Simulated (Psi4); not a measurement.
Frequency calculation, with input and output: P2H4

P2H4, SMILES PP, computed with BP86/cc-pVDZ, RKS (Psi4 1.11).

The geometry was optimised with BP86/cc-pVDZ (4 decimals).

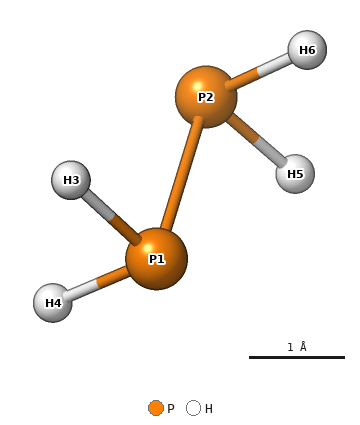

The structure (ball-and-stick view, seen at a tilt; atoms are numbered from 1 in the order of the input).

Input file (run.py)
```python
import numpy as np
from ase.calculators.psi4 import Psi4
from ase.io import read
from ase.vibrations import Vibrations

atoms = read('h4p2.sdf')
calc = Psi4(atoms=atoms, method='bp86', basis='cc-pVDZ', memory='1600MB', num_threads=1, charge=0, multiplicity=1, label='h4p2')
atoms.calc = calc

vib = Vibrations(atoms, delta=0.005)
vib.run()
vib.summary()
```

File h4p2.sdf
```

     RDKit          3D

  6  5  0  0  0  0  0  0  0  0999 V2000
    0.3359   -1.0511   -0.0676 P   0  0  0  0  0  5  0  0  0  0  0  0
   -0.4087    1.1032    0.1253 P   0  0  0  0  0  5  0  0  0  0  0  0
   -0.5315   -1.5244    0.9918 H   0  0  0  0  0  0  0  0  0  0  0  0
   -0.6573   -1.3841   -1.0688 H   0  0  0  0  0  0  0  0  0  0  0  0
    0.4878    1.5910   -0.9037 H   0  0  0  0  0  0  0  0  0  0  0  0
    0.5533    1.4256    1.1599 H   0  0  0  0  0  0  0  0  0  0  0  0
  2  1  3  0
  3  1  1  0
  4  1  1  0
  5  2  1  0
  6  2  1  0
M  END
$$$$
```

Hardware: 1 thread of Intel Xeon (Sapphire Rapids), 32 GiB of memory available, shared host.

Launch command:
```bash
python run.py
```

Output
```
gradient() will perform analytic gradient computation.

   => Loading Basis Set <=

    Name: CC-PVDZ
    Role: ORBITAL
    Keyword: BASIS

         ---------------------------------------------------------
                                   SCF
                              RKS Reference
                        1 Threads,   1525 MiB Core
         ---------------------------------------------------------

  ==> Geometry <==

    Molecular point group: c1
    Full point group: C1

    Geometry (in Angstrom), charge = 0, multiplicity = 1:

       Center              X                  Y                   Z               Mass
    ------------   -----------------  -----------------  -----------------  -----------------
         P            0.372332077452    -1.077209572411    -0.097500918429    30.973761998420
         P           -0.372267922548     1.077090427589     0.095399081571    30.973761998420
         H           -0.495067922548    -1.550509572411     0.961899081571     1.007825032230
         H           -0.620867922548    -1.410209572411    -1.098700918429     1.007825032230
         H            0.524232077452     1.564890427589    -0.933600918429     1.007825032230
         H            0.589732077452     1.399490427589     1.134999081571     1.007825032230

  Running in c1 symmetry.

  Rotational constants: A =      2.06752  B =      0.18491  C =      0.18389 [cm^-1]
  Rotational constants: A =  61982.65815  B =   5543.53416  C =   5512.92585 [MHz]
  Nuclear repulsion =   86.524253113743640

  Charge       = 0
  Multiplicity = 1
  Electrons    = 34
  Nalpha       = 17
  Nbeta        = 17

  ==> Algorithm <==

  SCF Algorithm Type is DF.
  DIIS enabled.
  MOM disabled.
  Fractional occupation disabled.
  Guess Type is SAD.
  Energy threshold   = 1.00e-08
  Density threshold  = 1.00e-08
  Integral threshold = 1.00e-12

  ==> Primary Basis <==

  Basis Set: CC-PVDZ
    Blend: CC-PVDZ
    Number of shells: 28
    Number of basis functions: 56
    Number of Cartesian functions: 58
    Spherical Harmonics?: true
    Max angular momentum: 2

  ==> DFT Potential <==

   => LibXC <=

    Version 7.1.2

   => Composite Functional: BP86 <=

    BP86 GGA Exchange-Correlation Functional

    Deriv               =              1
    GGA                 =           TRUE
    Meta                =          FALSE

    Exchange Hybrid     =          FALSE
    MP2 Hybrid          =          FALSE

   => Exchange Functionals <=

    1.0000     XC_GGA_X_B88

   => Correlation Functionals <=

    1.0000     XC_GGA_C_P86

   => LibXC Density Thresholds  <==

    XC_GGA_C_P86:  1.00E-15
    XC_GGA_X_B88:  1.00E-15

   => Molecular Quadrature <=

    Radial Scheme          =       TREUTLER
    Pruning Scheme         =           NONE
    Nuclear Scheme         =       TREUTLER

    Blocking Scheme        =         OCTREE
    BS radius alpha        =              1
    Pruning alpha          =              1
    Radial Points          =             75
    Spherical Points       =            302
    Total Points           =         129357
    Total Blocks           =           1022
    Max Points             =            255
    Max Functions          =             56
    Weights Tolerance      =       1.00E-15

   => Loading Basis Set <=

    Name: (CC-PVDZ AUX)
    Role: JKFIT
    Keyword: DF_BASIS_SCF

  ==> Integral Setup <==

  DFHelper Memory: AOs need 0.009 GiB; user supplied 0.917 GiB.
  SCF_SUBTYPE=INCORE selected. In-core MEM_DF algorithm will be used.
  Using in-core AOs.

  ==> MemDFJK: Density-Fitted J/K Matrices <==

    J tasked:                   Yes
    K tasked:                    No
    wK tasked:                   No
    Memory [MiB]:               938
    Algorithm:                 Core
    Schwarz Cutoff:           1E-12
    Mask sparsity (%):       0.0000
    Fitting Condition:        1E-10

   => Auxiliary Basis Set <=

  Basis Set: (CC-PVDZ AUX)
    Blend: CC-PVDZ-JKFIT
    Number of shells: 108
    Number of basis functions: 316
    Number of Cartesian functions: 360
    Spherical Harmonics?: true
    Max angular momentum: 3

  Cached 100.0% of DFT collocation blocks in 0.201 [GiB].

  Minimum eigenvalue in the overlap matrix is 1.0797428748E-02.
  Reciprocal condition number of the overlap matrix is 2.7150128414E-03.
    Using symmetric orthogonalization.

  ==> Pre-Iterations <==

  SCF Guess: Superposition of Atomic Densities via on-the-fly atomic UHF (no occupation information).

   -------------------------
    Irrep   Nso     Nmo
   -------------------------
     A         56      56
   -------------------------
    Total      56      56
   -------------------------

  ==> Iterations <==

                           Total Energy        Delta E     RMS |[F,P]|

   @DF-RKS iter SAD:  -684.84597034608339   -6.84846e+02   0.00000e+00
   @DF-RKS iter   1:  -685.09922087456721   -2.53251e-01   5.45076e-03 ADIIS/DIIS
   @DF-RKS iter   2:  -685.10810096872024   -8.88009e-03   5.25166e-03 ADIIS/DIIS
   @DF-RKS iter   3:  -685.16799607805103   -5.98951e-02   8.65828e-04 ADIIS/DIIS
   @DF-RKS iter   4:  -685.16997425141255   -1.97817e-03   1.01209e-04 ADIIS/DIIS
   @DF-RKS iter   5:  -685.17000107486922   -2.68235e-05   1.88731e-05 DIIS
   @DF-RKS iter   6:  -685.17000197464756   -8.99778e-07   4.83512e-06 DIIS
   @DF-RKS iter   7:  -685.17000202129225   -4.66447e-08   2.24449e-06 DIIS
   @DF-RKS iter   8:  -685.17000203447515   -1.31829e-08   4.20232e-07 DIIS
   @DF-RKS iter   9:  -685.17000203479040   -3.15254e-10   2.34926e-07 DIIS
   @DF-RKS iter  10:  -685.17000203494376   -1.53364e-10   3.47558e-09 DIIS
  Energy and wave function converged.

  ==> Post-Iterations <==

   Electrons on quadrature grid:
      Ntotal   =   34.0000030524 ; deviation = 3.052e-06

    Orbital Energies [Eh]
    ---------------------

    Doubly Occupied:

       1A    -76.385325     2A    -76.385147     3A     -6.327568
       4A     -6.327472     5A     -4.545524     6A     -4.545354
       7A     -4.545192     8A     -4.545085     9A     -4.541099
      10A     -4.541004    11A     -0.619178    12A     -0.532959
      13A     -0.366581    14A     -0.324789    15A     -0.306177
      16A     -0.292139    17A     -0.218337

    Virtual:

      18A     -0.041105    19A     -0.009393    20A     -0.002920
      21A     -0.001511    22A      0.041662    23A      0.243211
      24A      0.248137    25A      0.285656    26A      0.308995
      27A      0.310505    28A      0.352153    29A      0.357716
      30A      0.380864    31A      0.382774    32A      0.412185
      33A      0.447392    34A      0.464486    35A      0.518472
      36A      0.541531    37A      0.566228    38A      0.586511
      39A      0.638999    40A      0.711338    41A      0.786150
      42A      0.827574    43A      0.857419    44A      0.927585
      45A      1.274156    46A      1.291506    47A      1.311654
      48A      1.321036    49A      1.402322    50A      1.478576
      51A      1.507512    52A      1.513025    53A      1.884460
      54A      1.893088    55A      1.912743    56A      1.917923

    Final Occupation by Irrep:
              A
    DOCC [    17 ]
    NA   [    17 ]
    NB   [    17 ]

  @DF-RKS Final Energy:  -685.17000203494376

   => Energetics <=

    Nuclear Repulsion Energy =             86.5242531137436401
    One-Electron Energy =               -1118.6229034632754065
    Two-Electron Energy =                 394.8949817083528160
    DFT Exchange-Correlation Energy =     -47.9663333937649412
    Empirical Dispersion Energy =           0.0000000000000000
    VV10 Nonlocal Energy =                  0.0000000000000000
    Total Energy =                       -685.1700020349437636

Computation Completed

Properties will be evaluated at   0.000000,   0.000000,   0.000000 [a0]

Properties computed using the SCF density matrix

 Multipole Moments:

 ------------------------------------------------------------------------------------
     Multipole            Electronic (a.u.)      Nuclear  (a.u.)        Total (a.u.)
 ------------------------------------------------------------------------------------

 L = 1.  Multiply by 2.5417464519 to convert [e a0] to [Debye]
 Dipole X            :          0.0023744           -0.0019074            0.0004669
 Dipole Y            :         -0.0050052            0.0035424           -0.0014628
 Dipole Z            :         -0.0554893            0.0624909            0.0070017
 Magnitude           :                                                    0.0071681

 ------------------------------------------------------------------------------------

	total time  =          4 seconds =       0.07 minutes

         ------------------------------------------------------------
                                   SCF GRAD
         ------------------------------------------------------------

  ==> Geometry <==

    Molecular point group: c1
    Full point group: C1

    Geometry (in Angstrom), charge = 0, multiplicity = 1:

       Center              X                  Y                   Z               Mass
    ------------   -----------------  -----------------  -----------------  -----------------
         P            0.372332077452    -1.077209572411    -0.097500918429    30.973761998420
         P           -0.372267922548     1.077090427589     0.095399081571    30.973761998420
         H           -0.495067922548    -1.550509572411     0.961899081571     1.007825032230
         H           -0.620867922548    -1.410209572411    -1.098700918429     1.007825032230
         H            0.524232077452     1.564890427589    -0.933600918429     1.007825032230
         H            0.589732077452     1.399490427589     1.134999081571     1.007825032230

  Nuclear repulsion =   86.524253113743640

  ==> Basis Set <==

  Basis Set: CC-PVDZ
    Blend: CC-PVDZ
    Number of shells: 28
    Number of basis functions: 56
    Number of Cartesian functions: 58
    Spherical Harmonics?: true
    Max angular momentum: 2

  ==> DFJKGrad: Density-Fitted SCF Gradients <==

    Gradient:                    1
    J tasked:                  Yes
    K tasked:                   No
    wK tasked:                  No
    Integrals threads:           1
    Memory [MiB]:             1144
    Schwarz Cutoff:          1E-12
    Fitting Condition:       1E-10

   => Auxiliary Basis Set <=

  Basis Set: (CC-PVDZ AUX)
    Blend: CC-PVDZ-JKFIT
    Number of shells: 108
    Number of basis functions: 316
    Number of Cartesian functions: 360
    Spherical Harmonics?: true
    Max angular momentum: 3

  ==> DFT Potential <==

   => LibXC <=

    Version 7.1.2

   => Composite Functional: BP86 <=

    BP86 GGA Exchange-Correlation Functional

    Deriv               =              1
    GGA                 =           TRUE
    Meta                =          FALSE

    Exchange Hybrid     =          FALSE
    MP2 Hybrid          =          FALSE

   => Exchange Functionals <=

    1.0000     XC_GGA_X_B88

   => Correlation Functionals <=

    1.0000     XC_GGA_C_P86

   => LibXC Density Thresholds  <==

    XC_GGA_C_P86:  1.00E-15
    XC_GGA_X_B88:  1.00E-15

   => Molecular Quadrature <=

    Radial Scheme          =       TREUTLER
    Pruning Scheme         =           NONE
    Nuclear Scheme         =       TREUTLER

    Blocking Scheme        =         OCTREE
    BS radius alpha        =              1
    Pruning alpha          =              1
    Radial Points          =             75
    Spherical Points       =            302
    Total Points           =         129357
    Total Blocks           =           1022
    Max Points             =            255
    Max Functions          =             56
    Weights Tolerance      =       1.00E-15

  -Total Gradient:
     Atom            X                  Y                   Z
    ------   -----------------  -----------------  -----------------
       1       -0.000175270269    -0.000181371577     0.000090802803
       2       -0.000471757946    -0.000287336857    -0.000975754555
       3        0.000085836925    -0.000073802608    -0.000254035216
       4       -0.000039315666    -0.000030849226     0.000195343194
       5       -0.000087966638     0.000155220713    -0.000039566486
       6        0.000688542686     0.000418168432     0.000981496299

	total time  =          1 seconds =       0.02 minutes
```

Standard output
```
---------------------
  #    meV     cm^-1
---------------------
  0    4.3i     35.0i
  1    0.1i      0.5i
  2    0.1i      0.5i
  3    0.0       0.3
  4    0.6       5.1
  5    1.2       9.7
  6   13.7     110.1
  7   50.8     410.0
  8   74.0     596.7
  9   75.7     610.7
 10  103.0     830.5
 11  108.0     870.7
 12  129.2    1042.0
 13  130.1    1049.5
 14  282.8    2280.9
 15  283.8    2289.1
 16  284.4    2293.9
 17  286.0    2306.4
---------------------
Zero-point energy: 0.912 eV
```

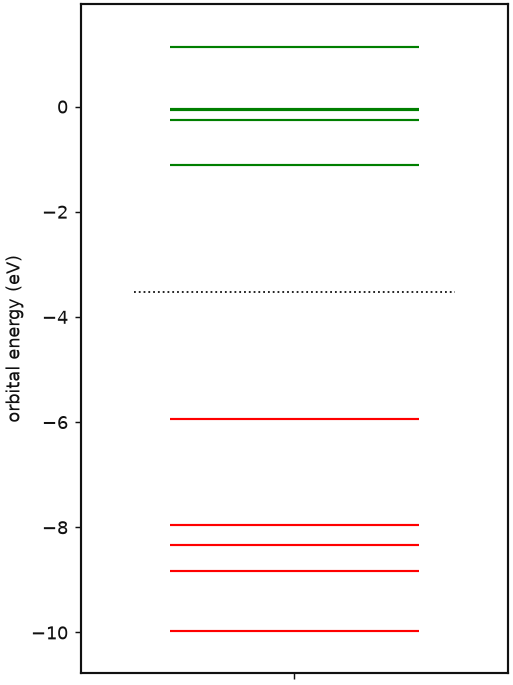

Orbital energies near the frontier; the dotted line parts filled from empty levels, and levels within 0.02 eV of each other stand side by side. Highest filled −5.94 eV, lowest empty −1.12 eV, 4.82 eV apart.

Results in brief

- outcome: converged
- total energy: −685.170006 hartree
- basis functions: 56
- HOMO: −5.94 eV
- LUMO: −1.12 eV
- dipole moment: 0.02 D
- wall time: 2.8 min
- peak memory: 1.1 GiB
